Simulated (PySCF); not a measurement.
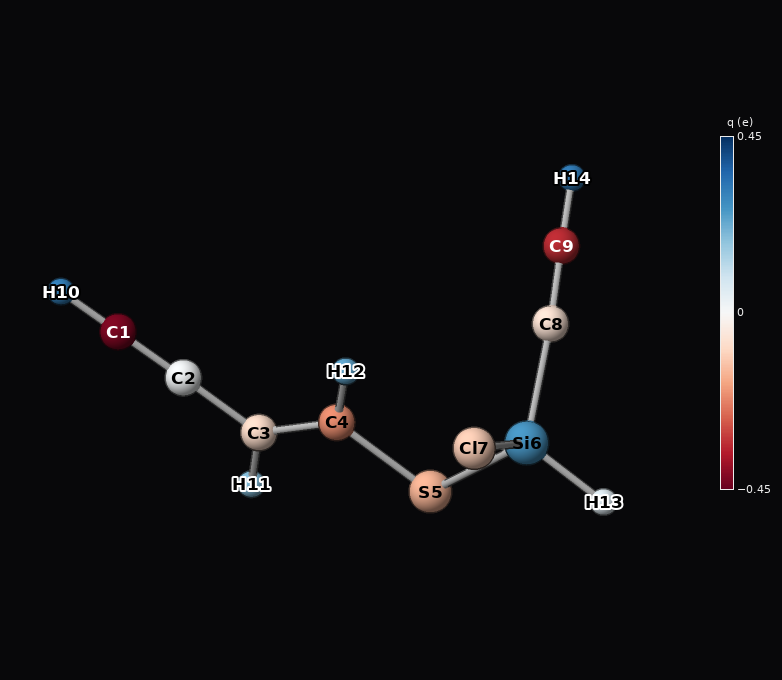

Atoms are coloured by their ESP-fitted charges. The geometry was computed by an optimisation with GFN2-xTB. No frequency run is at hand to confirm it as a minimum. Method: PBE0/pcSseg-1, gas phase (PySCF 2.14.0).

Which atom carries the highest charge (most positive or least negative)?

Answer. H10, H14 (0.31 e).

And the lowest?

Answer. C1 (−0.42 e).

Give the ESP-fitted charges atom by atom.

```csv
atom,value (e)
C1,−0.42
C2,0.01
C3,−0.08
C4,−0.21
S5,−0.15
Si6,0.26
Cl7,−0.11
C8,−0.07
C9,−0.33
H10,0.31
H11,0.19
H12,0.23
H13,0.05
H14,0.31
```

The geometry is semi-empirical. Around Si such bond lengths and angles can be off by a tenth of an ångström or more and by several degrees, and values that hang on the shape move with them.

Cost: the PBE0/pcSseg-1 NMR shielding run behind this (14 atoms in its input) took 32 s of wall time on one thread of Arm Neoverse V2, with a peak memory of 0.87 GiB. The host was shared, so the time is rough.
